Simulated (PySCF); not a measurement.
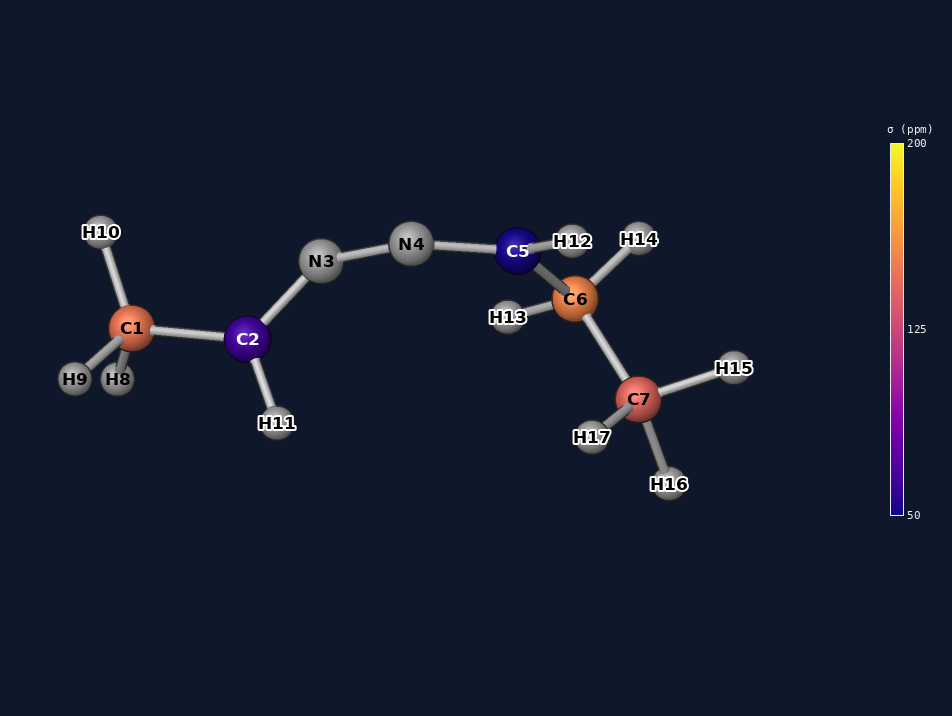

Atoms are coloured by their isotropic NMR shieldings (C only, the others grey). Geometry: a distorted geometry made from a computed GFN2-xTB structure, not a minimum. Level of theory: GIAO PBE0/pcSseg-1 NMR shielding, non-relativistic, gas phase (PySCF 2.14.0).

List the isotropic NMR shieldings of the C atoms.

| atom | σ (ppm) |
| --- | --- |
| C1 | 149.3 |
| C2 | 64.9 |
| C5 | 52.2 |
| C6 | 155.6 |
| C7 | 142.5 |

The PBE0/pcSseg-1 NMR shielding run behind this (17 atoms in its input) needed 27 s on one thread of Arm Neoverse V1, with a peak memory of 0.74 GiB. The host was shared with other jobs.
